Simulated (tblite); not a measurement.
C₁₀H₁₃N₃: geometry relaxation (part 1 of 2)

C₁₀H₁₃N₃, computed with GFN2-xTB geometry optimisation, gas phase (tblite 0.8.0).

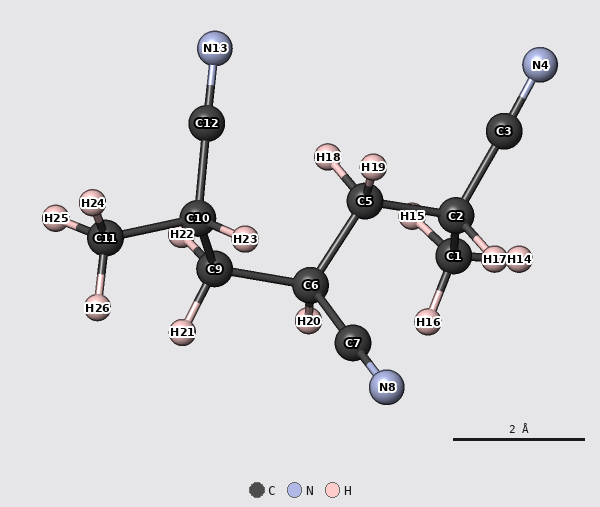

Fig. 1: The structure as given in the input (ball-and-stick view, seen at a tilt; atoms are numbered from 1 in the order of the input).

Input file
```
{"job": {"xc": "GFN2-xTB", "basis": "xTB", "kind": "relax"}, "charge": 0, "multiplicity": 1}
C      3.265400     0.442700    -0.296800
C      2.345800     0.248000     0.909800
C      2.743900     1.197600     1.981500
N      3.041200     1.961000     2.797300
C      0.848800     0.417500     0.591000
C      0.283000    -0.587800    -0.441100
C      0.339700    -1.960300     0.088600
N      0.378500    -3.035500     0.524200
C     -1.140300    -0.262800    -0.928600
C     -2.267000    -0.229900     0.142700
C     -3.631200    -0.439900    -0.525400
C     -2.278200     1.056300     0.857100
N     -2.259500     2.081200     1.416000
H      4.317900     0.410200    -0.009200
H      3.073900     1.425400    -0.768800
H      3.099800    -0.334600    -1.033600
H      2.520400    -0.764600     1.312000
H      0.686800     1.432800     0.206500
H      0.285100     0.342100     1.528300
H      0.922900    -0.554100    -1.329700
H     -1.410100    -1.008800    -1.680200
H     -1.120200     0.703200    -1.462300
H     -2.110300    -1.032200     0.872900
H     -4.439900    -0.416700     0.218600
H     -3.835200     0.343700    -1.264900
H     -3.682400    -1.411700    -1.020100
```

The first line tells a small driver script what to run in tblite; the rest is the geometry in Å.

Hardware: 1 CPU thread, shared host.

Launch command:
```bash
OMP_NUM_THREADS=1 python <driver script> task.json out
```

What the program printed
```
step      E/eV     max force
  0    -998.55208    3.050
  1    -998.32840    8.725
  2    -998.66479    0.823
  3    -998.67556    0.900
  4    -998.69649    0.472
  5    -998.70470    0.224
  6    -998.70983    0.261
  7    -998.71010    0.741
  8    -998.71402    0.162
  9    -998.71627    0.145
 10    -998.71895    0.256
 11    -998.72133    0.220
 12    -998.72431    0.130
 13    -998.72691    0.128
 14    -998.72877    0.139
 15    -998.72994    0.106
 16    -998.73087    0.070
 17    -998.73168    0.063
 18    -998.73240    0.072
 19    -998.73301    0.059
 20    -998.73360    0.054
 21    -998.73422    0.055
 22    -998.73490    0.082
 23    -998.73557    0.071
 24    -998.73616    0.051
 25    -998.73672    0.051
 26    -998.73736    0.067
 27    -998.73810    0.074
 28    -998.73878    0.062
 29    -998.73924    0.050
 30    -998.73953    0.035
 31    -998.73953    0.035
 32    -998.73963    0.049
 33    -998.73975    0.106
 34    -998.73992    0.025
 35    -998.74000    0.033
 36    -998.74018    0.079
 37    -998.74018    0.145
 38    -998.74037    0.025
 39    -998.74047    0.034
 40    -998.74067    0.088
 41    -998.74082    0.079
 42    -998.74098    0.049
 43    -998.74100    0.136
 44    -998.74119    0.051
 45    -998.74128    0.046
 46    -998.74140    0.041
 47    -998.74149    0.035
 48    -998.74162    0.042
 49    -998.74175    0.046
 50    -998.74187    0.041
 51    -998.74199    0.027
 52    -998.74214    0.034
 53    -998.74230    0.049
 54    -998.74246    0.047
 55    -998.74261    0.028
 56    -998.74274    0.029
 57    -998.74286    0.044
 58    -998.74296    0.037
 59    -998.74303    0.019
 60    -998.74309    0.022
 61    -998.74316    0.038
 62    -998.74322    0.038
 63    -998.74328    0.023
 64    -998.74332    0.015
 65    -998.74337    0.027
 66    -998.74343    0.038
 67    -998.74349    0.032
 68    -998.74354    0.017
 69    -998.74358    0.018
 70    -998.74364    0.030
 71    -998.74369    0.032
 72    -998.74373    0.018
 73    -998.74375    0.011
 74    -998.74377    0.016
 75    -998.74380    0.023
 76    -998.74382    0.019
 77    -998.74385    0.009
 78    -998.74387    0.012
 79    -998.74390    0.022
 80    -998.74393    0.026
 81    -998.74397    0.017
 82    -998.74399    0.013
 83    -998.74401    0.014
 84    -998.74403    0.019
 85    -998.74405    0.015
 86    -998.74407    0.008
 87    -998.74408    0.011
 88    -998.74410    0.019
 89    -998.74412    0.021
 90    -998.74414    0.013
 91    -998.74415    0.007
 92    -998.74417    0.013
 93    -998.74418    0.020
 94    -998.74420    0.018
 95    -998.74422    0.009
 96    -998.74423    0.014
 97    -998.74424    0.047
 98    -998.74426    0.017
 99    -998.74427    0.010
100    -998.74428    0.018
101    -998.74428    0.027
102    -998.74429    0.008
103    -998.74429    0.005
104    -998.74430    0.012
105    -998.74430    0.009
106    -998.74430    0.006
107    -998.74431    0.013
108    -998.74431    0.023
109    -998.74431    0.014
110    -998.74432    0.004
111    -998.74432    0.009
112    -998.74433    0.016
113    -998.74433    0.012
114    -998.74433    0.005
115    -998.74434    0.004
```

Trajectory as extended XYZ (Å, eV, eV/Å), 12 frames, from step=0 to step=115
```
26
Properties=species:S:1:pos:R:3:forces:R:3 step=0 energy=-998.55208
C     3.2654    0.4427   -0.2968   -0.0210   0.6880  -0.2300
C     2.3458    0.2480    0.9098    0.3930   0.1470   0.7590
C     2.7439    1.1976    1.9815   -0.0460   0.5340   0.3480
N     3.0412    1.9610    2.7973   -0.4300  -1.2570  -1.2990
C     0.8488    0.4175    0.5910   -0.2010   0.2220   0.0760
C     0.2830   -0.5878   -0.4411    0.2180  -0.4900   0.4840
C     0.3397   -1.9603    0.0886    0.0210  -1.1650   0.6140
N     0.3785   -3.0355    0.5242   -0.0850   2.0980  -0.8660
C    -1.1403   -0.2628   -0.9286   -0.2280   0.3740  -0.0170
C    -2.2670   -0.2299    0.1427    0.1860   0.5220  -0.0170
C    -3.6312   -0.4399   -0.5254   -0.4460   0.1130   0.0630
C    -2.2782    1.0563    0.8571    0.2410   1.7960   1.0340
N    -2.2595    2.0812    1.4160   -0.1030  -2.6600  -1.4880
H     4.3179    0.4102   -0.0092   -0.1700   0.0030   0.0680
H     3.0739    1.4254   -0.7688    0.0980  -0.4570   0.2110
H     3.0998   -0.3346   -1.0336   -0.0130  -0.0890  -0.0710
H     2.5204   -0.7646    1.3120   -0.0790   0.1260   0.0150
H     0.6868    1.4328    0.2065   -0.0050  -0.1260  -0.0160
H     0.2851    0.3421    1.5283    0.0260  -0.0360  -0.0870
H     0.9229   -0.5541   -1.3297    0.0440  -0.1060  -0.0300
H    -1.4101   -1.0088   -1.6802   -0.0500  -0.1160   0.0850
H    -1.1202    0.7032   -1.4623    0.0300  -0.1750   0.2700
H    -2.1103   -1.0322    0.8729    0.0830   0.0460   0.0440
H    -4.4399   -0.4167    0.2186    0.2870   0.0660  -0.1610
H    -3.8352    0.3437   -1.2649    0.1090  -0.1840   0.1700
H    -3.6824   -1.4117   -1.0201    0.1420   0.1240   0.0390
26
Properties=species:S:1:pos:R:3:forces:R:3 step=10 energy=-998.71895
C     3.2551    0.4501   -0.3005   -0.0400   0.0150   0.0100
C     2.3348    0.2353    0.9091   -0.0140  -0.0400  -0.0420
C     2.7096    1.1769    1.9429    0.0350   0.0550   0.0970
N     3.0260    1.9202    2.7517   -0.0440  -0.0500  -0.0800
C     0.8360    0.4294    0.5949    0.0380   0.0350   0.0080
C     0.2850   -0.5772   -0.4288    0.0200   0.0210   0.0430
C     0.3323   -1.9184    0.1074   -0.0210   0.2120  -0.1090
N     0.3709   -2.9864    0.5079   -0.0120  -0.2140   0.1400
C    -1.1383   -0.2553   -0.9283    0.0100   0.0050   0.0110
C    -2.2509   -0.2343    0.1381    0.0170  -0.0210  -0.0300
C    -3.6271   -0.4326   -0.5191    0.0330  -0.0070   0.0390
C    -2.2514    1.0281    0.8420    0.0160  -0.0370   0.0440
N    -2.2658    2.0343    1.3836    0.0090   0.0280  -0.0120
H     4.2981    0.4182    0.0113   -0.0480  -0.0080   0.0080
H     3.0688    1.4211   -0.7597   -0.0220  -0.0590   0.0220
H     3.1005   -0.3335   -1.0391    0.0310   0.0270  -0.0120
H     2.5072   -0.7706    1.3194   -0.0820   0.0130  -0.0650
H     0.6848    1.4396    0.2037   -0.0100  -0.0130   0.0290
H     0.2787    0.3450    1.5321   -0.0340   0.0330  -0.0380
H     0.9305   -0.5706   -1.3169    0.0150   0.0080   0.0060
H    -1.4074   -1.0205   -1.6616    0.0150   0.0360  -0.0520
H    -1.1101    0.7135   -1.4366   -0.0320  -0.0490  -0.0060
H    -2.0883   -1.0342    0.8739    0.0290   0.0080  -0.0610
H    -4.4172   -0.3981    0.2289    0.0420   0.0010  -0.0040
H    -3.8234    0.3446   -1.2572    0.0630  -0.0250   0.0410
H    -3.6596   -1.4021   -1.0132   -0.0160   0.0250   0.0160
26
Properties=species:S:1:pos:R:3:forces:R:3 step=20 energy=-998.73360
C     3.2388    0.4466   -0.2989   -0.0180   0.0000   0.0050
C     2.3121    0.2227    0.9042   -0.0110  -0.0010  -0.0150
C     2.6995    1.1532    1.9433   -0.0230  -0.0220  -0.0030
N     3.0100    1.9146    2.7359    0.0130  -0.0020   0.0380
C     0.8203    0.4455    0.5918    0.0100   0.0080  -0.0350
C     0.2883   -0.5670   -0.4342    0.0010   0.0120  -0.0020
C     0.3262   -1.9026    0.1187   -0.0340   0.0100  -0.0090
N     0.3452   -2.9611    0.5497   -0.0010   0.0100   0.0250
C    -1.1297   -0.2519   -0.9436    0.0230  -0.0110  -0.0120
C    -2.2241   -0.2526    0.1389    0.0240   0.0050  -0.0310
C    -3.6057   -0.4342   -0.5025    0.0110  -0.0130   0.0070
C    -2.2233    1.0062    0.8494   -0.0090  -0.0290   0.0090
N    -2.2542    2.0223    1.3712    0.0260   0.0270   0.0330
H     4.2773    0.4221    0.0268   -0.0240   0.0230  -0.0080
H     3.0427    1.4162   -0.7553    0.0130  -0.0270   0.0230
H     3.1091   -0.3310   -1.0484   -0.0130  -0.0030   0.0180
H     2.4488   -0.7975    1.2878    0.0230   0.0330   0.0140
H     0.6782    1.4558    0.1994    0.0040  -0.0060  -0.0020
H     0.2504    0.3696    1.5232    0.0200   0.0040  -0.0500
H     0.9502   -0.5638   -1.3096   -0.0080   0.0020  -0.0050
H    -1.3933   -1.0085   -1.6877   -0.0050   0.0020  -0.0130
H    -1.1157    0.7205   -1.4452    0.0010  -0.0280   0.0220
H    -2.0432   -1.0640    0.8561    0.0020   0.0170  -0.0250
H    -4.3887   -0.3867    0.2511    0.0120   0.0150  -0.0080
H    -3.7811    0.3492   -1.2384   -0.0280  -0.0230   0.0240
H    -3.6591   -1.4011   -0.9978   -0.0110  -0.0020   0.0000
26
Properties=species:S:1:pos:R:3:forces:R:3 step=31 energy=-998.73953
C     3.2304    0.4489   -0.2927    0.0010  -0.0050   0.0070
C     2.3011    0.2282    0.9056   -0.0120   0.0060   0.0070
C     2.6831    1.1477    1.9564    0.0090  -0.0160   0.0050
N     3.0058    1.8826    2.7689   -0.0120   0.0130   0.0170
C     0.8178    0.4542    0.5666   -0.0120  -0.0060  -0.0090
C     0.2920   -0.5651   -0.4568   -0.0050  -0.0020   0.0040
C     0.3147   -1.8892    0.1247   -0.0140   0.0050   0.0200
N     0.3172   -2.9274    0.6034    0.0060   0.0160  -0.0220
C    -1.1251   -0.2480   -0.9666    0.0210  -0.0040  -0.0110
C    -2.2091   -0.2569    0.1253    0.0270   0.0060  -0.0080
C    -3.6010   -0.4392   -0.4917    0.0120   0.0000   0.0080
C    -2.1973    0.9919    0.8548   -0.0080  -0.0010  -0.0010
N    -2.2133    1.9976    1.3976    0.0080  -0.0060   0.0070
H     4.2681    0.4351    0.0328    0.0050   0.0070  -0.0080
H     3.0258    1.4131   -0.7546    0.0240  -0.0070  -0.0100
H     3.0989   -0.3382   -1.0313    0.0310   0.0100  -0.0140
H     2.4368   -0.7901    1.2938   -0.0110  -0.0010  -0.0050
H     0.6867    1.4627    0.1658    0.0040  -0.0080  -0.0080
H     0.2321    0.3859    1.4872    0.0040   0.0140  -0.0060
H     0.9564   -0.5745   -1.3302   -0.0140  -0.0080   0.0160
H    -1.3917   -0.9988   -1.7156   -0.0080   0.0010   0.0020
H    -1.1118    0.7276   -1.4595   -0.0020  -0.0010  -0.0010
H    -2.0123   -1.0737    0.8316   -0.0230  -0.0020  -0.0040
H    -4.3663   -0.3816    0.2785   -0.0160  -0.0060  -0.0070
H    -3.7916    0.3389   -1.2286   -0.0110  -0.0030   0.0120
H    -3.6682   -1.4089   -0.9796   -0.0020  -0.0020   0.0100
26
Properties=species:S:1:pos:R:3:forces:R:3 step=41 energy=-998.74082
C     3.2385    0.4494   -0.2927   -0.0040   0.0020   0.0070
C     2.3018    0.2289    0.9023    0.0030  -0.0020  -0.0120
C     2.6818    1.1440    1.9583   -0.0070   0.0090   0.0020
N     2.9936    1.8800    2.7745   -0.0080  -0.0190  -0.0090
C     0.8179    0.4586    0.5628    0.0170   0.0070  -0.0020
C     0.2885   -0.5651   -0.4533    0.0030   0.0140  -0.0050
C     0.3093   -1.8872    0.1299    0.0030  -0.0720   0.0330
N     0.3185   -2.9305    0.5982   -0.0070   0.0540  -0.0180
C    -1.1262   -0.2476   -0.9674   -0.0170   0.0010   0.0040
C    -2.2110   -0.2554    0.1242   -0.0110  -0.0080   0.0010
C    -3.6044   -0.4394   -0.4902    0.0090   0.0000   0.0060
C    -2.1966    0.9911    0.8568   -0.0070   0.0310   0.0200
N    -2.2083    1.9944    1.4049    0.0040  -0.0320  -0.0120
H     4.2753    0.4383    0.0373   -0.0110   0.0010   0.0090
H     3.0384    1.4129   -0.7587    0.0050  -0.0070   0.0110
H     3.1168   -0.3360   -1.0355    0.0010   0.0020   0.0160
H     2.4301   -0.7915    1.2886    0.0080   0.0100  -0.0130
H     0.6899    1.4649    0.1560    0.0060  -0.0040  -0.0110
H     0.2331    0.3990    1.4846    0.0080   0.0100  -0.0070
H     0.9548   -0.5825   -1.3241    0.0060   0.0030  -0.0180
H    -1.3936   -0.9985   -1.7157   -0.0020  -0.0090  -0.0010
H    -1.1123    0.7270   -1.4624   -0.0010   0.0020   0.0070
H    -2.0198   -1.0747    0.8293    0.0070   0.0060  -0.0020
H    -4.3707   -0.3855    0.2805    0.0140  -0.0010  -0.0140
H    -3.7989    0.3388   -1.2261   -0.0080  -0.0170   0.0090
H    -3.6676   -1.4109   -0.9762   -0.0120   0.0200  -0.0010
```

The GFN2-xTB geometry optimisation behind this (26 atoms in its input) took 1 s of wall time on one thread of Arm Neoverse V2. The machine was shared with other jobs, which can slow a run.
